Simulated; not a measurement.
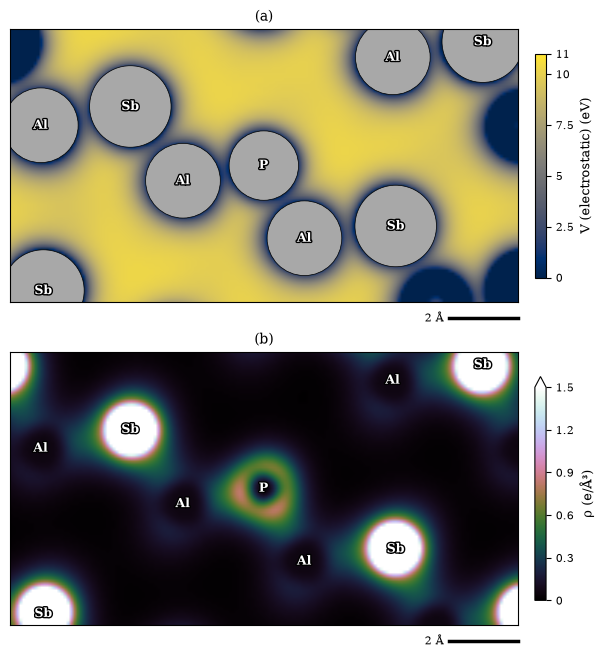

Al$_{4}$Sb$_{3}$P. (a) electrostatic potential energy of an electron; (b) valence electron density on the (010) plane of the conventional cell. Grey discs cover the atomic cores in the potential map.

Space group Cm; started from the ordered alloy on zincblende lattice prototype, which need not be the ambient phase.

Method: DFT, r2SCAN, plane waves, PAW.

Question: Read the bonding off the picture.

Answer: The plane passes through P, Sb and Al nuclei. Al–P (2.42 Å): the density is about 0.49 e/Å³ at the midpoint. Al–Sb (2.65 Å): ρ is about 0.43 e/Å³ halfway. Al–Sb (2.66 Å): ρ is about 0.42 e/Å³ halfway. Between the atoms the lowest density in this plane is 0.01 e/Å³. Outside the cores the potential energy rises away from the atoms and is highest about 2.6 Å from the nearest atoms; its zero is arbitrary.

Question: Does the calculation make it a metal, or give it a gap?

Answer: It is gapped, with a Kohn–Sham gap of 1.0 eV on the k-point mesh (the band edges may lie off the mesh, which would make the gap smaller).

Time and hardware: the r2SCAN relaxation behind this (8 atoms in its input) took 2.4 min (wall time) on 2 threads of AMD EPYC 7R13 (Zen 3), with a peak memory of 1.4 GiB. Command: `dft run input.yaml --threads 2 --pin off --max-ram 29491MiB --backend cpu --events-out ev --progress --plain --runs-dir out`. The host was shared, and the program was a development build.
